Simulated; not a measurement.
# AlF2H2N: molecular dynamics, part 2 of 2

The plan is to follow the molecule's vibrations and see whether its bonds hold. The start is relaxed first. Runs: 166 steps of 0.5 fs under a Nosé-Hoover thermostat at 1000 K; 166 steps of 0.25 fs under a Langevin thermostat at 300 K; 166 steps of 0.5 fs at constant energy, with velocities drawn for 2000 K.

RHF/STO-3G. Earlier steps stand in the parts before.

**10. Snapshots as a file**

Extended XYZ, with forces in eV/Å:

```xyz
6
time_fs=5.2 T=344 dE=-0.0784
Al   -0.021    0.024    0.084    0.618   -0.259    1.438
N     0.044   -0.008    1.827    1.372   -0.378   -0.173
H    -0.779    0.194    2.394    0.417   -0.231    0.317
H     0.895   -0.243    2.425   -2.244    0.732   -1.360
F     1.345    0.124   -0.733    0.315    0.037   -0.199
F    -1.350   -0.152   -0.779   -0.479    0.098   -0.023
6
time_fs=10.5 T=244 dE=-0.0077
Al    0.014    0.029    0.075   -3.010   -0.691    2.717
N     0.038   -0.017    1.836    1.155   -0.162   -2.288
H    -0.769    0.153    2.375   -1.736    0.251    0.964
H     0.803   -0.169    2.490    0.204    0.073   -0.548
F     1.327    0.137   -0.726    2.554    0.250   -1.538
F    -1.364   -0.170   -0.772    0.832    0.279    0.693
6
time_fs=15.5 T=294 dE=-0.0451
Al    0.019    0.029    0.091   -2.668   -0.635    0.911
N     0.032   -0.022    1.817   -3.830    0.577   -0.157
H    -0.855    0.106    2.395    2.063   -0.394   -1.469
H     0.783   -0.102    2.452    1.565   -0.071    0.846
F     1.337    0.152   -0.738    1.732    0.204   -0.988
F    -1.368   -0.182   -0.758    1.137    0.319    0.857
6
time_fs=20.8 T=386 dE=-0.1138
Al    0.001    0.024    0.116    0.642   -0.172   -2.326
N     0.005   -0.021    1.791    2.903    0.018    1.183
H    -0.831    0.020    2.327   -0.765   -0.027    1.151
H     0.877   -0.019    2.393   -2.226    0.063   -1.073
F     1.369    0.171   -0.763   -0.852   -0.051    0.711
F    -1.358   -0.194   -0.731    0.298    0.169    0.354
6
time_fs=26.0 T=332 dE=-0.0744
Al   -0.009    0.017    0.121    2.695    0.201   -2.951
N    -0.013   -0.018    1.780    0.784    0.100    0.554
H    -0.799   -0.064    2.380   -1.183   -0.111    0.819
H     0.816    0.083    2.332    0.605    0.072    0.535
F     1.391    0.187   -0.779   -2.028   -0.197    1.502
F    -1.345   -0.205   -0.700   -0.874   -0.065   -0.460
6
time_fs=31.0 T=309 dE=-0.0384
Al    0.005    0.014    0.101    2.151    0.173   -0.691
N    -0.025   -0.011    1.792   -2.428   -0.481    2.191
H    -0.830   -0.177    2.486    2.114    0.462   -2.323
H     0.796    0.178    2.331    0.852    0.159    0.670
F     1.387    0.200   -0.777   -1.357   -0.120    1.050
F    -1.341   -0.216   -0.674   -1.332   -0.194   -0.896
6
time_fs=36.2 T=320 dE=-0.0480
Al    0.040    0.011    0.073   -1.281   -0.310    2.388
N    -0.037   -0.004    1.821    4.590    1.528   -2.431
H    -0.774   -0.257    2.400   -2.183   -0.683    1.716
H     0.805    0.287    2.379   -1.752   -0.669   -0.667
F     1.363    0.211   -0.762    0.984    0.212   -0.493
F    -1.353   -0.230   -0.660   -0.358   -0.077   -0.513
6
time_fs=41.5 T=322 dE=-0.0727
Al    0.062    0.002    0.065   -3.467   -0.541    3.098
N    -0.023    0.010    1.820   -0.193   -0.223   -1.644
H    -0.805   -0.350    2.366    0.165    0.173   -0.298
H     0.692    0.329    2.452    0.472    0.108    0.306
F     1.352    0.226   -0.755    2.368    0.448   -1.444
F    -1.366   -0.244   -0.654    0.655    0.035   -0.019
```

Reading of run 2. Against a set 300 K the second half averages 313 K with a spread of 72 K. No bond forms or breaks.

**11. Run 3**

166 steps of 0.5 fs at constant energy, with velocities drawn for 2000 K, starting from the last frame of an earlier run, with new velocities.

input.yaml reads:

```yaml
crystal:
  periodic: [false, false, false]
  atoms:
    - { symbol: Al, position_ang: [0.062102, 0.001472, 0.065419] }
    - { symbol: "N", position_ang: [-0.022568, 0.010042, 1.820016] }
    - { symbol: H, position_ang: [-0.8052, -0.350405, 2.366312] }
    - { symbol: H, position_ang: [0.692334, 0.328914, 2.45165] }
    - { symbol: F, position_ang: [1.352383, 0.225708, -0.754572] }
    - { symbol: F, position_ang: [-1.36634, -0.244529, -0.654002] }
basis:
  gaussian: { orbitals: STO-3G }
hamiltonian:
  xc: hf
md:
  timestep: 0.5
  n_steps: 166
  ensemble: nve
  temperature: 2000.0
  initial_velocities: maxwell_boltzmann
  seed: 505761
```

Command:

```sh
> dft run input.yaml --threads 1 --pin off --max-ram 2048MiB --backend cpu --events-out ev --progress --plain --runs-dir out
```

The log of the run, cut to the lines that bear on the results:

```text
Warning: RAYON_NUM_THREADS=1 ignored (pool sized by the plan → 1); use --threads N
[...]
Functional definition: HF
[...]
363 factors; integrals over basis functions are off by at most 1.4e-5 eV
[...]
mean field -13336.44059568 eV, -490.1051521271 hartree, gradient 2.5e-5 eV, S^2 0.000000; 0 other end points of the search recorded, 0 dependent functions left out
[...]
reference -13336.44059568 eV, -490.1051521271 hartree; 20, 20 occupied and 6, 6 virtual orbitals, 363 factors
md step     0: t =     0.00 fs  T =  2000.0 K  F+E_penalty+E_count = -13336.44059568 eV  E_kin = 1.034080 eV  conserved = -13335.40651569 eV  (27 SCF iters)
[...]
md step    21: t =    10.50 fs  T =  1015.2 K  F+E_penalty+E_count = -13335.92977592 eV  E_kin = 0.524915 eV  conserved = -13335.40486051 eV  (25 SCF iters)
[...]
md step    42: t =    21.00 fs  T =   931.8 K  F+E_penalty+E_count = -13335.88799263 eV  E_kin = 0.481753 eV  conserved = -13335.40623973 eV  (24 SCF iters)
[...]
md step    63: t =    31.50 fs  T =   658.7 K  F+E_penalty+E_count = -13335.74563869 eV  E_kin = 0.340562 eV  conserved = -13335.40507689 eV  (24 SCF iters)
[...]
md step    82: t =    41.00 fs  T =  1214.9 K  F+E_penalty+E_count = -13336.03389021 eV  E_kin = 0.628167 eV  conserved = -13335.40572348 eV  (24 SCF iters)
md step    83: t =    41.50 fs  T =  1149.6 K  F+E_penalty+E_count = -13335.99960425 eV  E_kin = 0.594375 eV  conserved = -13335.40522942 eV  (24 SCF iters)
```

**12. The output, continued: dynamics from the last frame of an earlier run**

The log, continued, cut to the lines that bear on the results:

```text
md step    84: t =    42.00 fs  T =  1098.0 K  F+E_penalty+E_count = -13335.97295477 eV  E_kin = 0.567725 eV  conserved = -13335.40523001 eV  (24 SCF iters)
[...]
md step   104: t =    52.00 fs  T =  1784.9 K  F+E_penalty+E_count = -13336.32990055 eV  E_kin = 0.922870 eV  conserved = -13335.40703069 eV  (24 SCF iters)
[...]
md step   124: t =    62.00 fs  T =  1171.2 K  F+E_penalty+E_count = -13336.01013489 eV  E_kin = 0.605560 eV  conserved = -13335.40457459 eV  (24 SCF iters)
[...]
md step   144: t =    72.00 fs  T =  1744.1 K  F+E_penalty+E_count = -13336.30878368 eV  E_kin = 0.901752 eV  conserved = -13335.40703170 eV  (24 SCF iters)
[...]
md step   164: t =    82.00 fs  T =   751.4 K  F+E_penalty+E_count = -13335.79322465 eV  E_kin = 0.388523 eV  conserved = -13335.40470163 eV  (24 SCF iters)
[...]
md step   165: t =    82.50 fs  T =   722.6 K  F+E_penalty+E_count = -13335.77787096 eV  E_kin = 0.373610 eV  conserved = -13335.40426055 eV  (24 SCF iters)
[...]
md step   166: t =    83.00 fs  T =   737.5 K  F+E_penalty+E_count = -13335.78603477 eV  E_kin = 0.381291 eV  conserved = -13335.40474337 eV  (47 SCF iters)
Total energy: -13335.78603477 eV, -490.0810974573 hartree
Atom 0 at    -0.120156     0.028120     0.130417 Å, force     1.921540     0.134693    -2.000332 eV/Å
Atom 1 at     0.275608     0.083491     1.766402 Å, force    -0.467274     0.074154     1.803120 eV/Å
Atom 2 at    -0.224492    -0.543912     2.331452 Å, force    -2.022470    -1.274190     1.622561 eV/Å
Atom 3 at     1.134581     0.151190     2.305917 Å, force     0.602674     0.702820    -1.301260 eV/Å
Atom 4 at     1.316558     0.180128    -0.565866 Å, force    -0.074602     0.218618    -1.110812 eV/Å
Atom 5 at    -1.345784    -0.271250    -0.885908 Å, force     0.040131     0.143905     0.986723 eV/Å
Dipole moment:    -0.245816    -0.103290     0.281841 e Å
```

It took 46 s on 1 thread of Arm Neoverse V1, shared host; peak memory 0.071 GiB.

**13. The trajectory**

One step in 12; energies are changes from step 0:

```tsv
time (fs)	T (K)	potential energy change (meV/atom)	total energy change (meV/atom)
0.0	2000	0.0	0.00
6.0	1371	54.4	0.21
12.0	991	87.1	0.15
18.0	992	87.1	0.20
24.0	803	103.3	0.07
30.0	546	125.5	0.22
36.0	1244	65.2	0.09
42.0	1098	77.9	0.21
48.0	939	91.5	0.12
54.0	1920	7.1	0.13
60.0	1562	37.7	-0.04
66.0	1142	74.4	0.45
72.0	1744	22.0	-0.09
78.0	1000	86.5	0.29
83.0	737	109.1	0.30
```

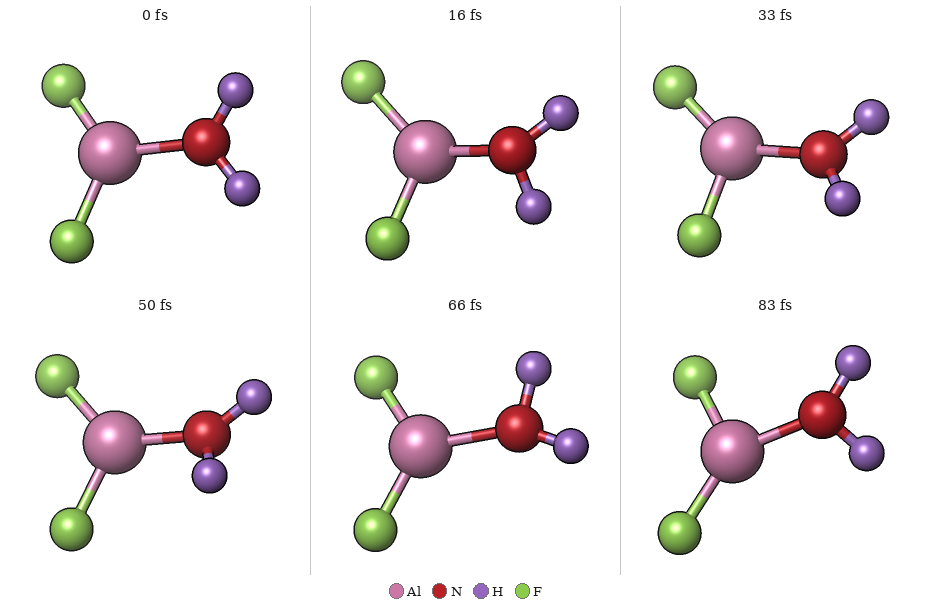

Six frames of the run, seen from a chosen angle. Sticks join atoms within a bonding distance in each frame.

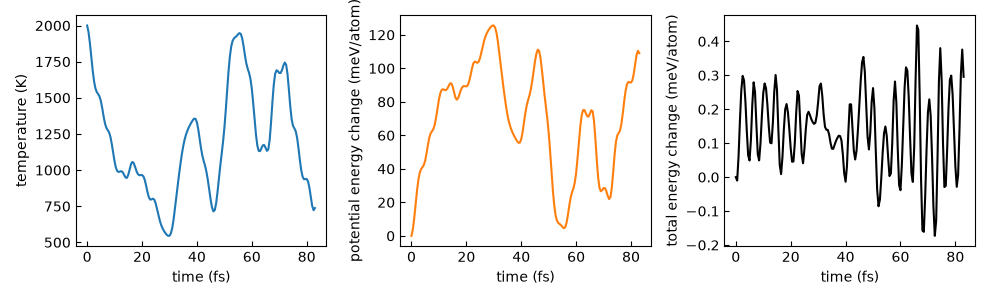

Traces against time; each panel has its own scale.

**14. Frames from the trajectory**

Positions (Å) and forces (eV/Å):

```xyz
6
time_fs=10.5 T=1015 dE=0.5108
Al    0.116   -0.057    0.105   -0.906    1.057   -1.301
N    -0.126    0.073    1.813    0.483   -0.975    1.451
H    -0.889   -0.588    1.955   -0.701    0.161    0.594
H     0.359    0.073    2.752   -0.041    0.264   -2.389
F     1.398    0.264   -0.868   -1.000   -0.410    1.041
F    -1.391   -0.220   -0.587    2.164   -0.096    0.605
6
time_fs=21.0 T=932 dE=0.5526
Al    0.126   -0.080    0.114    1.812    1.399   -1.857
N    -0.253    0.061    1.782    0.514   -0.565    0.525
H    -1.143   -0.389    2.103    1.583    0.625   -0.102
H     0.504   -0.048    2.456   -0.565   -0.132    0.794
F     1.411    0.283   -0.935   -2.103   -0.855    2.325
F    -1.318   -0.202   -0.501   -1.239   -0.472   -1.686
6
time_fs=31.0 T=599 dE=0.7260
Al    0.173   -0.056    0.074   -3.865    0.024    3.845
N    -0.270    0.024    1.785    0.947    0.033   -0.425
H    -1.165   -0.030    2.291    0.092   -0.015   -1.621
H     0.387   -0.107    2.516    1.600   -0.034    1.147
F     1.337    0.264   -0.900    2.269    0.330   -1.067
F    -1.291   -0.206   -0.494   -1.043   -0.338   -1.880
6
time_fs=41.5 T=1150 dE=0.4410
Al    0.118   -0.023    0.135    0.462   -0.093   -2.091
N    -0.134   -0.018    1.788    1.720   -0.161    0.579
H    -1.088    0.216    1.808   -2.337    0.301    1.498
H     0.277    0.004    2.722    0.030    0.072   -0.730
F     1.343    0.251   -0.890   -0.237   -0.206    0.803
F    -1.317   -0.227   -0.579    0.361    0.086   -0.059
6
time_fs=52.0 T=1785 dE=0.1107
Al    0.053    0.006    0.139    1.151   -0.010   -2.090
N    -0.037   -0.029    1.837   -0.213    0.568    1.454
H    -1.005    0.170    2.119    0.447   -0.271    0.549
H     0.582    0.142    2.663   -0.733   -0.217   -1.712
F     1.353    0.232   -0.850   -1.133   -0.228    1.306
F    -1.327   -0.246   -0.675    0.482    0.159    0.493
6
time_fs=62.0 T=1171 dE=0.4305
Al    0.016    0.030    0.084   -2.415   -0.656    4.106
N     0.003   -0.010    1.894   -0.276    0.123   -0.420
H    -0.595   -0.082    2.787    0.849    0.117   -3.272
H     0.935    0.191    2.240    0.495    0.065    0.432
F     1.323    0.204   -0.755    1.699    0.330   -0.681
F    -1.315   -0.256   -0.746   -0.351    0.021   -0.164
6
time_fs=72.5 T=1729 dE=0.1389
Al   -0.079    0.034    0.141    1.732   -0.279   -2.269
N     0.136    0.035    1.809   -0.342    0.104    0.099
H    -0.401   -0.403    2.557    0.601    0.345    0.013
H     1.101    0.259    2.029   -0.199   -0.318    1.163
F     1.345    0.188   -0.670   -1.345    0.101    0.704
F    -1.319   -0.265   -0.825   -0.448    0.048    0.290
6
time_fs=83.0 T=737 dE=0.6546
Al   -0.120    0.028    0.130    1.921    0.135   -2.000
N     0.276    0.084    1.766   -0.467    0.074    1.803
H    -0.225   -0.544    2.332   -2.022   -1.274    1.623
H     1.135    0.151    2.306    0.603    0.703   -1.301
F     1.317    0.180   -0.566   -0.075    0.219   -1.111
F    -1.346   -0.271   -0.886    0.040    0.144    0.987
```

On run 3: The temperature starts at 2000 K and averages 1323 K in the second half, where it ranges from 714 to 1948 K. The total energy strays from its start by at most 0.45 meV/atom, 0.4 % of the mean kinetic energy, which is good for a step of 0.5 fs. No bond forms or breaks.

**15. What came out**

This closing draws on all 2 parts.

```
                                     quantity                                    value
                      relaxation of the start                  5 moves, 1.154 eV lower
                                run 1: length                      166 steps of 0.5 fs
      run 1: temperature, first and last step                           1000 and 533 K
              run 1: temperature, second half            mean 517 K, from 300 to 830 K
         run 1: potential energy, second half  +43 meV/atom from this run's first step
run 1: largest change of the conserved energy                            0.87 meV/atom
                run 1: bonds formed or broken                                        0
                                run 2: length                     166 steps of 0.25 fs
      run 2: temperature, first and last step                            250 and 322 K
              run 2: temperature, second half            mean 313 K, from 156 to 467 K
         run 2: potential energy, second half   -9 meV/atom from this run's first step
                run 2: bonds formed or broken                                        0
                                run 3: length                      166 steps of 0.5 fs
      run 3: temperature, first and last step                           2000 and 737 K
              run 3: temperature, second half          mean 1323 K, from 714 to 1948 K
         run 3: potential energy, second half  +59 meV/atom from this run's first step
    run 3: largest change of the total energy                            0.45 meV/atom
                run 3: bonds formed or broken                                        0
```

What this shows: Mean temperatures of the second halves: 517 K, 313 K, 1323 K. No bond formed or broke in any run. Averages from a run of 83 fs with 6 atoms are rough. The nuclei move classically, without zero-point motion, which matters most for hydrogen. The basis is very small, so the numbers are rough.
